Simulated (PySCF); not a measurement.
# C₂H₅NSi: core binding energies at several levels of theory, part 2 of 3

PySCF 2.14.0. Atoms count from 0. The steps go on from the part before.

**6. Core-electron binding energies: PBE, X2C**

The job: settings as JSON, then the geometry in Å.

```
{"job": {"kind": "xps", "xc": "PBE"}, "charge": 0, "multiplicity": 1}
N     -1.404674     1.678507     1.193011
C     -0.993975     0.695450     0.738885
C     -0.444147    -0.512921     0.160381
Si     1.369797    -0.308213    -0.396218
H     -1.052815    -0.816273    -0.707157
H     -0.497949    -1.331351     0.897049
H      1.458888     0.790151    -1.398965
H      1.799631    -1.599768    -1.008139
H      2.220043     0.002623     0.787228
```

Method: delta-SCF UKS PBE, pcX-2 on the ionised atom, pcseg-1 elsewhere, spin-free X2C.

Output:

```text
ground state, core basis on atom 0 (N), 116 functions
  cycle   1  E = -423.67188910  |g| = 4.68e-01
  cycle   2  E = -423.36596285  |g| = 1.22e+00
  cycle   3  E = -423.71177148  |g| = 2.51e-01
  cycle   4  E = -423.72663019  |g| = 4.38e-02
  cycle   5  E = -423.72712648  |g| = 1.36e-02
  cycle   6  E = -423.72717145  |g| = 3.79e-03
  cycle   7  E = -423.72717474  |g| = 8.25e-04
  cycle   8  E = -423.72717478  |g| = 1.07e-04
  E(ground) = -423.72712216 Eh
hole in N 1s of atom 0
  cycle   1  E = -408.18289187  |g| = 1.86e+00
  cycle   2  E = -404.67223714  |g| = 2.81e+00
  cycle   3  E = -408.49798970  |g| = 7.36e-01
  cycle   4  E = -408.71660644  |g| = 6.24e-01
  cycle   5  E = -408.83574994  |g| = 3.20e-01
  cycle   6  E = -408.87452139  |g| = 5.51e-02
  cycle   7  E = -408.87624739  |g| = 1.84e-02
  cycle   8  E = -408.87641376  |g| = 4.86e-03
  cycle   9  E = -408.87642951  |g| = 9.58e-04
  cycle  10  E = -408.87643153  |g| = 3.78e-04
  E(ion) = -408.87635560 Eh   <S^2> = 0.7715   hole on atom = 1.000   binding energy = 404.110 eV
ground state, core basis on atom 1 (C), 116 functions
  cycle   1  E = -423.71921165  |g| = 8.59e-02
  cycle   2  E = -423.71405779  |g| = 1.61e-01
  cycle   3  E = -423.71879773  |g| = 6.35e-02
  cycle   4  E = -423.71967801  |g| = 7.55e-03
  cycle   5  E = -423.71969247  |g| = 6.37e-04
  cycle   6  E = -423.71969239  |g| = 3.23e-04
  E(ground) = -423.71966823 Eh
hole in C 1s of atom 1
  cycle   1  E = -412.47225464  |g| = 1.52e+00
  cycle   2  E = -406.47278094  |g| = 2.82e+00
  cycle   3  E = -408.16915460  |g| = 1.89e+00
  cycle   4  E = -412.56801173  |g| = 1.02e+00
  cycle   5  E = -412.97644093  |g| = 2.32e-01
  cycle   6  E = -413.00390242  |g| = 8.29e-02
  cycle   7  E = -413.00701050  |g| = 3.49e-02
  cycle   8  E = -413.00755504  |g| = 1.13e-02
  cycle   9  E = -413.00763413  |g| = 2.08e-03
  cycle  10  E = -413.00763942  |g| = 7.72e-04
  cycle  11  E = -413.00763948  |g| = 4.05e-04
  E(ion) = -413.00759069 Eh   <S^2> = 0.7750   hole on atom = 1.000   binding energy = 291.490 eV
ground state, core basis on atom 2 (C), 116 functions
  cycle   1  E = -423.71476687  |g| = 7.28e-02
  cycle   2  E = -423.71466379  |g| = 2.71e-02
  cycle   3  E = -423.71450309  |g| = 3.83e-02
  cycle   4  E = -423.71477700  |g| = 1.64e-02
  cycle   5  E = -423.71483831  |g| = 5.72e-04
  cycle   6  E = -423.71483979  |g| = 1.48e-04
  E(ground) = -423.71466155 Eh
hole in C 1s of atom 2
  cycle   1  E = -412.45430382  |g| = 1.53e+00
  cycle   2  E = -410.64205763  |g| = 2.50e+00
  cycle   3  E = -412.43837658  |g| = 1.12e+00
  cycle   4  E = -412.81251882  |g| = 6.72e-01
  cycle   5  E = -413.00949487  |g| = 1.05e-01
  cycle   6  E = -413.01405368  |g| = 2.92e-02
  cycle   7  E = -413.01445099  |g| = 9.23e-03
  cycle   8  E = -413.01449294  |g| = 1.13e-03
  cycle   9  E = -413.01449471  |g| = 4.29e-04
  E(ion) = -413.01431784 Eh   <S^2> = 0.7602   hole on atom = 1.000   binding energy = 291.171 eV
ground state, core basis on atom 3 (Si), 127 functions
  cycle   1  E = -423.78033720  |g| = 2.67e-01
  cycle   2  E = -423.78029270  |g| = 4.65e-02
  cycle   3  E = -423.77984227  |g| = 5.86e-02
  cycle   4  E = -423.78023789  |g| = 3.93e-02
  cycle   5  E = -423.78057150  |g| = 5.06e-03
  cycle   6  E = -423.78057832  |g| = 7.06e-04
  cycle   7  E = -423.78057969  |g| = 1.23e-04
  E(ground) = -423.78035530 Eh
hole in Si 1s of atom 3
  cycle   1  E = -354.93466203  |g| = 4.42e+00
  cycle   2  E = -354.66208134  |g| = 2.41e+00
  cycle   3  E = -355.04892776  |g| = 1.33e+00
  cycle   4  E = -355.56451196  |g| = 9.61e-01
  cycle   5  E = -355.92385676  |g| = 4.36e-01
  cycle   6  E = -356.01667282  |g| = 4.78e-02
  cycle   7  E = -356.01782113  |g| = 1.91e-02
  cycle   8  E = -356.01802383  |g| = 5.35e-03
  cycle   9  E = -356.01803697  |g| = 1.75e-03
  cycle  10  E = -356.01803892  |g| = 4.76e-04
  E(ion) = -356.01777668 Eh   <S^2> = 0.7515   hole on atom = 1.000   binding energy = 1843.914 eV
hole in Si 2p of atom 3
  cycle   1  E = -419.52024815  |g| = 1.23e+00
  cycle   2  E = -419.21852984  |g| = 1.27e+00
  cycle   3  E = -419.66494967  |g| = 6.14e-01
  cycle   4  E = -419.79188308  |g| = 3.50e-01
  cycle   5  E = -419.84204387  |g| = 9.42e-02
  cycle   6  E = -419.84668060  |g| = 2.01e-02
  cycle   7  E = -419.84689781  |g| = 5.20e-03
  cycle   8  E = -419.84691009  |g| = 1.72e-03
  cycle   9  E = -419.84691218  |g| = 3.63e-04
  E(ion) = -419.84664464 Eh   <S^2> = 0.7519   hole on atom = 1.002   binding energy = 107.042 eV
  2p3/2 = 106.815 eV   2p1/2 = 107.439 eV
```

It took 11 s on 1 thread of Arm Neoverse V1, shared host; peak memory 0.48 GiB.

Binding energies by hole, beside the orbital energy of the ground state; the difference holds orbital relaxation and, for a density functional, its self-interaction error:

```csv
hole,stands for,environment,ΔSCF (eV; 2p as the shell's mean),−ε (eV),⟨S²⟩
N1s on N0,N0,nitrile nitrogen,404.11,380.5,0.772
C1s on C1,C1,nitrile carbon,291.49,270.2,0.775
C1s on C2,C2,"sp3 CH2 bonded to Si, α to a nitrile",291.17,270.5,0.760
Si1s on Si3,Si3,"silicon bonded to C, 3 H",1843.91,1784.1,0.751
Si2p on Si3,Si3,"silicon bonded to C, 3 H",107.02,94.7,0.752
```

With the spin-orbit splitting: Si3 2p3/2 106.82, 2p1/2 107.44 eV. The table gives each 2p level as the mean over the whole 2p shell (two parts 2p3/2, one part 2p1/2), which differs a little from the single hole in the log.

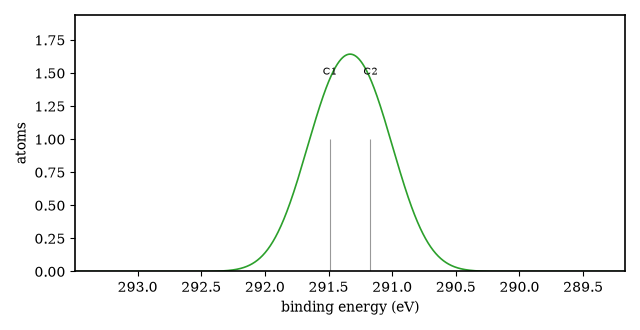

The C1s photoelectron lines, weighted by the number of atoms. Lines are broadened to a width of 0.60 eV (Gaussian).

**7. Core-electron binding energies: HF, X2C**

Same as in step 6 but for these lines:

```diff
@@ -1,2 +1,2 @@
-{"job": {"kind": "xps", "xc": "PBE"}, "charge": 0, "multiplicity": 1}
+{"job": {"kind": "xps", "xc": "HF"}, "charge": 0, "multiplicity": 1}
 N     -1.404674     1.678507     1.193011
```

With the program's defaults for keys left out, this is: delta-SCF UKS HF, pcX-2 on the ionised atom, pcseg-1 elsewhere, spin-free X2C.

Output:

```text
ground state, core basis on atom 0 (N), 116 functions
  cycle   1  E = -422.50236982  |g| = 5.55e-01
  cycle   2  E = -422.55198421  |g| = 5.00e-01
  cycle   3  E = -422.60462268  |g| = 6.24e-02
  cycle   4  E = -422.60648943  |g| = 1.75e-02
  cycle   5  E = -422.60662089  |g| = 5.30e-03
  cycle   6  E = -422.60663427  |g| = 2.01e-03
  cycle   7  E = -422.60663560  |g| = 4.55e-04
  E(ground) = -422.60663560 Eh
hole in N 1s of atom 0
  cycle   1  E = -407.02832388  |g| = 1.82e+00
  cycle   2  E = -407.30335866  |g| = 1.21e+00
  cycle   3  E = -407.70790349  |g| = 2.09e-01
  cycle   4  E = -407.72448482  |g| = 5.34e-02
  cycle   5  E = -407.72641216  |g| = 2.55e-02
  cycle   6  E = -407.72822115  |g| = 1.93e-02
  cycle   7  E = -407.73025996  |g| = 1.25e-02
  cycle   8  E = -407.73107637  |g| = 4.76e-03
  cycle   9  E = -407.73112809  |g| = 1.24e-03
  cycle  10  E = -407.73113085  |g| = 6.42e-04
  cycle  11  E = -407.73113176  |g| = 3.85e-04
  E(ion) = -407.73113176 Eh   <S^2> = 0.9329   hole on atom = 1.000   binding energy = 404.783 eV
ground state, core basis on atom 1 (C), 116 functions
  cycle   1  E = -422.59977127  |g| = 3.37e-02
  cycle   2  E = -422.59987116  |g| = 1.94e-02
  cycle   3  E = -422.59994184  |g| = 6.34e-03
  cycle   4  E = -422.59995060  |g| = 3.97e-04
  E(ground) = -422.59995060 Eh
hole in C 1s of atom 1
  cycle   1  E = -411.31607240  |g| = 1.49e+00
  cycle   2  E = -411.51433967  |g| = 9.82e-01
  cycle   3  E = -411.80781517  |g| = 2.99e-01
  cycle   4  E = -411.84187303  |g| = 6.27e-02
  cycle   5  E = -411.84472605  |g| = 3.00e-02
  cycle   6  E = -411.84679451  |g| = 2.88e-02
  cycle   7  E = -411.84935397  |g| = 2.82e-02
  cycle   8  E = -411.85461154  |g| = 2.62e-02
  cycle   9  E = -411.84597868  |g| = 7.97e-02
  cycle  10  E = -411.86013640  |g| = 1.93e-02
  cycle  11  E = -411.86287812  |g| = 4.57e-03
  cycle  12  E = -411.86300630  |g| = 1.52e-03
  cycle  13  E = -411.86300177  |g| = 1.50e-03
  cycle  14  E = -411.86301318  |g| = 8.52e-05
  E(ion) = -411.86301318 Eh   <S^2> = 1.3445   hole on atom = 1.000   binding energy = 292.167 eV
ground state, core basis on atom 2 (C), 116 functions
  cycle   1  E = -422.59491098  |g| = 2.77e-02
  cycle   2  E = -422.59500143  |g| = 4.70e-03
  cycle   3  E = -422.59500746  |g| = 1.86e-03
  cycle   4  E = -422.59500838  |g| = 3.75e-04
  E(ground) = -422.59500838 Eh
hole in C 1s of atom 2
  cycle   1  E = -411.31039278  |g| = 1.50e+00
  cycle   2  E = -411.64527121  |g| = 7.92e-01
  cycle   3  E = -411.85310018  |g| = 1.69e-01
  cycle   4  E = -411.86261812  |g| = 7.84e-02
  cycle   5  E = -411.86538311  |g| = 1.66e-02
  cycle   6  E = -411.86578036  |g| = 9.27e-03
  cycle   7  E = -411.86598446  |g| = 3.92e-03
  cycle   8  E = -411.86602827  |g| = 2.30e-03
  cycle   9  E = -411.86604634  |g| = 2.09e-03
  cycle  10  E = -411.86607286  |g| = 1.94e-03
  cycle  11  E = -411.86615249  |g| = 1.42e-03
  cycle  12  E = -411.86622032  |g| = 5.96e-04
  cycle  13  E = -411.86622354  |g| = 3.34e-04
  E(ion) = -411.86622354 Eh   <S^2> = 0.8040   hole on atom = 1.000   binding energy = 291.945 eV
ground state, core basis on atom 3 (Si), 127 functions
  cycle   1  E = -422.65991800  |g| = 7.27e-02
  cycle   2  E = -422.66011052  |g| = 8.88e-03
  cycle   3  E = -422.66012190  |g| = 5.26e-03
  cycle   4  E = -422.66012809  |g| = 1.49e-03
  cycle   5  E = -422.66012869  |g| = 3.46e-04
  E(ground) = -422.66012869 Eh
hole in Si 1s of atom 3
  cycle   1  E = -353.69297960  |g| = 4.32e+00
  cycle   2  E = -354.64448451  |g| = 1.00e+00
  cycle   3  E = -354.73851686  |g| = 8.46e-02
  cycle   4  E = -354.74017670  |g| = 3.58e-02
  cycle   5  E = -354.74069749  |g| = 1.01e-02
  cycle   6  E = -354.74076916  |g| = 3.67e-03
  cycle   7  E = -354.74079330  |g| = 2.01e-03
  cycle   8  E = -354.74080588  |g| = 9.39e-04
  cycle   9  E = -354.74080878  |g| = 4.68e-04
  E(ion) = -354.74080878 Eh   <S^2> = 0.7551   hole on atom = 1.000   binding energy = 1848.179 eV
hole in Si 2p of atom 3
  cycle   1  E = -418.40482764  |g| = 1.20e+00
  cycle   2  E = -418.69371850  |g| = 3.92e-01
  cycle   3  E = -418.71988626  |g| = 4.06e-02
  cycle   4  E = -418.72043521  |g| = 3.04e-02
  cycle   5  E = -418.72087386  |g| = 7.79e-03
  cycle   6  E = -418.72096609  |g| = 4.17e-03
  cycle   7  E = -418.72101047  |g| = 1.87e-03
  cycle   8  E = -418.72102127  |g| = 6.86e-04
  cycle   9  E = -418.72102242  |g| = 3.27e-04
  E(ion) = -418.72102242 Eh   <S^2> = 0.7610   hole on atom = 1.002   binding energy = 107.189 eV
  2p3/2 = 106.993 eV   2p1/2 = 107.588 eV
```

It took 9.6 s on 1 thread of Arm Neoverse V1, shared host; peak memory 0.48 GiB.

The holes in one table. −ε is the ground-state orbital energy:

| hole | stands for | environment | ΔSCF (eV; 2p as the shell's mean) | −ε (eV) | ⟨S²⟩ |
| --- | --- | --- | --- | --- | --- |
| N1s on N0 | N0 | nitrile nitrogen | 404.78 (doubtful) | 423.9 | 0.933 |
| C1s on C1 | C1 | nitrile carbon | 292.17 (doubtful) | 307.1 | 1.344 |
| C1s on C2 | C2 | sp3 CH2 bonded to Si, α to a nitrile | 291.95 | 307.1 | 0.804 |
| Si1s on Si3 | Si3 | silicon bonded to C, 3 H | 1848.18 | 1876.7 | 0.755 |
| Si2p on Si3 | Si3 | silicon bonded to C, 3 H | 107.19 | 115.8 | 0.761 |

Doubtful: the ion did not converge, its hole moved, or its ⟨S²⟩ is well above 0.75.

With the spin-orbit splitting: Si3 2p3/2 106.99, 2p1/2 107.59 eV. The table gives each 2p level as the mean over the whole 2p shell (two parts 2p3/2, one part 2p1/2), which differs a little from the single hole in the log.

**8. Core-electron binding energies: SCAN, X2C**

Same as in step 7 but for these lines:

```diff
@@ -1,2 +1,2 @@
-{"job": {"kind": "xps", "xc": "HF"}, "charge": 0, "multiplicity": 1}
+{"job": {"kind": "xps", "basis": "pcX-1"}, "charge": 0, "multiplicity": 1}
 N     -1.404674     1.678507     1.193011
```

With the program's defaults for keys left out, this is: delta-SCF UKS SCAN, pcX-1 on the ionised atom, pcseg-1 elsewhere, spin-free X2C.

Output:

```text
ground state, core basis on atom 0 (N), 95 functions
  cycle   1  E = -423.89779267  |g| = 4.20e-01
  cycle   2  E = -423.72021815  |g| = 9.68e-01
  cycle   3  E = -423.93315141  |g| = 2.02e-01
  cycle   4  E = -423.94300818  |g| = 3.23e-02
  cycle   5  E = -423.94326414  |g| = 1.08e-02
  cycle   6  E = -423.94329023  |g| = 3.83e-03
  cycle   7  E = -423.94329202  |g| = 6.75e-04
  cycle   8  E = -423.94329255  |g| = 1.21e-04
  E(ground) = -423.97787936 Eh
hole in N 1s of atom 0
  cycle   1  E = -408.36550687  |g| = 1.84e+00
  cycle   2  E = -406.45898959  |g| = 2.44e+00
  cycle   3  E = -408.85412032  |g| = 5.86e-01
  cycle   4  E = -408.99220827  |g| = 3.25e-01
  cycle   5  E = -409.05004994  |g| = 1.33e-01
  cycle   6  E = -409.05764028  |g| = 3.65e-02
  cycle   7  E = -409.05818733  |g| = 2.03e-02
  cycle   8  E = -409.05845547  |g| = 7.36e-03
  cycle   9  E = -409.05854712  |g| = 3.84e-03
  cycle  10  E = -409.05857368  |g| = 8.86e-04
  cycle  11  E = -409.05857452  |g| = 2.97e-04
  E(ion) = -409.09317117 Eh   <S^2> = 0.8069   hole on atom = 1.000   binding energy = 405.034 eV
ground state, core basis on atom 1 (C), 95 functions
  cycle   1  E = -423.93886109  |g| = 7.54e-02
  cycle   2  E = -423.92905940  |g| = 2.21e-01
  cycle   3  E = -423.94002986  |g| = 1.03e-02
  cycle   4  E = -423.94005164  |g| = 4.93e-03
  cycle   5  E = -423.94005745  |g| = 6.60e-04
  cycle   6  E = -423.94005870  |g| = 1.69e-04
  E(ground) = -423.97813146 Eh
hole in C 1s of atom 1
  cycle   1  E = -412.65810674  |g| = 1.50e+00
  cycle   2  E = -408.94596631  |g| = 2.40e+00
  cycle   3  E = -412.61608873  |g| = 9.01e-01
  cycle   4  E = -412.87528405  |g| = 8.73e-01
  cycle   5  E = -413.17834291  |g| = 1.81e-01
  cycle   6  E = -413.19193148  |g| = 6.72e-02
  cycle   7  E = -413.19446514  |g| = 1.81e-02
  cycle   8  E = -413.19478287  |g| = 8.49e-03
  cycle   9  E = -413.19494964  |g| = 4.97e-03
  cycle  10  E = -413.19504066  |g| = 2.19e-03
  cycle  11  E = -413.19505696  |g| = 8.66e-04
  cycle  12  E = -413.19505858  |g| = 3.36e-04
  E(ion) = -413.23121369 Eh   <S^2> = 0.8184   hole on atom = 1.000   binding energy = 292.439 eV
ground state, core basis on atom 2 (C), 95 functions
  cycle   1  E = -423.94080445  |g| = 5.15e-02
  cycle   2  E = -423.93881639  |g| = 1.06e-01
  cycle   3  E = -423.94117293  |g| = 2.90e-02
  cycle   4  E = -423.94136620  |g| = 4.40e-03
  cycle   5  E = -423.94137137  |g| = 8.71e-04
  cycle   6  E = -423.94137134  |g| = 1.45e-04
  E(ground) = -423.97745034 Eh
hole in C 1s of atom 2
  cycle   1  E = -412.64531377  |g| = 1.51e+00
  cycle   2  E = -411.53205955  |g| = 2.07e+00
  cycle   3  E = -412.80246227  |g| = 9.35e-01
  cycle   4  E = -413.07659058  |g| = 5.38e-01
  cycle   5  E = -413.20565384  |g| = 8.18e-02
  cycle   6  E = -413.20839015  |g| = 1.88e-02
  cycle   7  E = -413.20858357  |g| = 5.10e-03
  cycle   8  E = -413.20860956  |g| = 1.99e-03
  cycle   9  E = -413.20861623  |g| = 1.10e-03
  cycle  10  E = -413.20862041  |g| = 5.38e-04
  cycle  11  E = -413.20862139  |g| = 2.78e-04
  E(ion) = -413.24335272 Eh   <S^2> = 0.7682   hole on atom = 1.000   binding energy = 292.090 eV
ground state, core basis on atom 3 (Si), 107 functions
  cycle   1  E = -424.03803270  |g| = 1.83e-01
  cycle   2  E = -424.03764011  |g| = 6.01e-02
  cycle   3  E = -424.03600081  |g| = 1.00e-01
  cycle   4  E = -424.03823021  |g| = 3.04e-02
  cycle   5  E = -424.03843430  |g| = 4.43e-03
  cycle   6  E = -424.03844086  |g| = 2.23e-04
  E(ground) = -424.03236673 Eh
hole in Si 1s of atom 3
  cycle   1  E = -355.08902304  |g| = 4.35e+00
  cycle   2  E = -355.29661639  |g| = 2.05e+00
  cycle   3  E = -355.71107774  |g| = 8.98e-01
  cycle   4  E = -355.87071805  |g| = 7.43e-01
  cycle   5  E = -356.11793089  |g| = 2.17e-01
  cycle   6  E = -356.14190902  |g| = 3.18e-02
  cycle   7  E = -356.14238965  |g| = 1.46e-02
  cycle   8  E = -356.14250197  |g| = 3.92e-03
  cycle   9  E = -356.14251030  |g| = 1.13e-03
  cycle  10  E = -356.14251065  |g| = 2.80e-04
  E(ion) = -356.14474379 Eh   <S^2> = 0.7524   hole on atom = 1.000   binding energy = 1847.316 eV
hole in Si 2p of atom 3
  cycle   1  E = -419.74430464  |g| = 1.22e+00
  cycle   2  E = -419.66564411  |g| = 1.03e+00
  cycle   3  E = -419.96220938  |g| = 4.52e-01
  cycle   4  E = -420.03061749  |g| = 2.62e-01
  cycle   5  E = -420.06046600  |g| = 5.68e-02
  cycle   6  E = -420.06223597  |g| = 1.08e-02
  cycle   7  E = -420.06229715  |g| = 3.85e-03
  cycle   8  E = -420.06230434  |g| = 1.27e-03
  cycle   9  E = -420.06230561  |g| = 3.59e-04
  E(ion) = -420.06818852 Eh   <S^2> = 0.7523   hole on atom = 1.002   binding energy = 107.871 eV
  2p3/2 = 107.648 eV   2p1/2 = 108.268 eV
```

Run time: 14 s. Hardware: 1 thread of Arm Neoverse V1, shared host; peak memory 0.48 GiB.

Binding energies by hole, beside the orbital energy of the ground state; the difference holds orbital relaxation and, for a density functional, its self-interaction error:

```csv
hole,stands for,environment,ΔSCF (eV; 2p as the shell's mean),−ε (eV),⟨S²⟩
N1s on N0,N0,nitrile nitrogen,405.03,385.7,0.807
C1s on C1,C1,nitrile carbon,292.44,274.6,0.818
C1s on C2,C2,"sp3 CH2 bonded to Si, α to a nitrile",292.09,275.0,0.768
Si1s on Si3,Si3,"silicon bonded to C, 3 H",1847.32,1794.0,0.752
Si2p on Si3,Si3,"silicon bonded to C, 3 H",107.85,96.9,0.752
```

With the spin-orbit splitting: Si3 2p3/2 107.65, 2p1/2 108.27 eV. The table gives each 2p level as the mean over the whole 2p shell (two parts 2p3/2, one part 2p1/2), which differs a little from the single hole in the log.

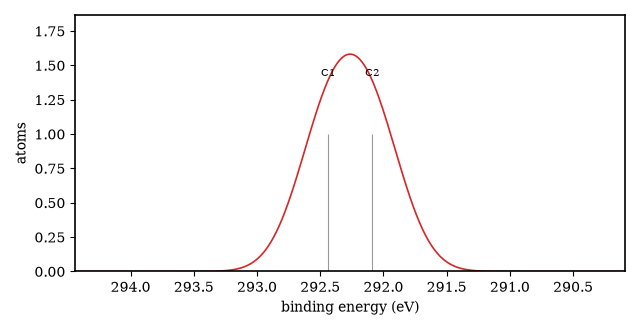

The C1s photoelectron lines, weighted by the number of atoms. Lines are broadened to a width of 0.60 eV (Gaussian).

(Part 2 of 3 ends here.)
